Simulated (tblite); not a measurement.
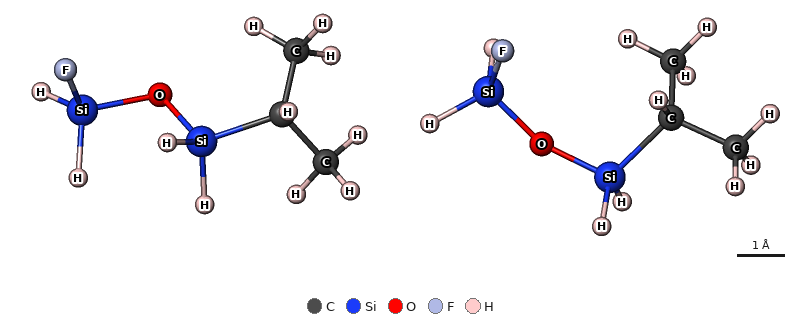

Two geometries of C₃H₁₁FOSi₂, drawn at one scale. One is the start of a relaxation, the other its converged end. Style: ball-and-stick. Shown face on.

Level of theory: GFN2-xTB geometry optimisation, gas phase in tblite 0.8.0. 

> Which of the two is the end point?

The right one is the relaxed one. The atom that moves furthest after the best rigid fit is an H atom (2.03 Å). Largest moves by element: H 2.03 Å, O 1.26 Å, F 0.93 Å, Si 0.87 Å, C 0.76 Å. Near-neighbour distances that change, for instance: Si–Si 2.741 → 3.181 Å, O–Si 1.727 → 1.604 Å, O–Si 1.724 → 1.630 Å, F–Si 1.700 → 1.606 Å. Bond angles that change, for instance: Si–O–Si 105.2° → 159.3°, H–Si–H 111.3° → 119.3°, F–Si–H 110.9° → 105.5°. Among other motions, groups turn about O–Si by about 145°, O–Si by about 110°, C–Si by about 65°. Over 210 geometry steps the energy falls by 1.709 eV. Cost: 1.7 s on 1 thread of Arm Neoverse V1, on a shared host.
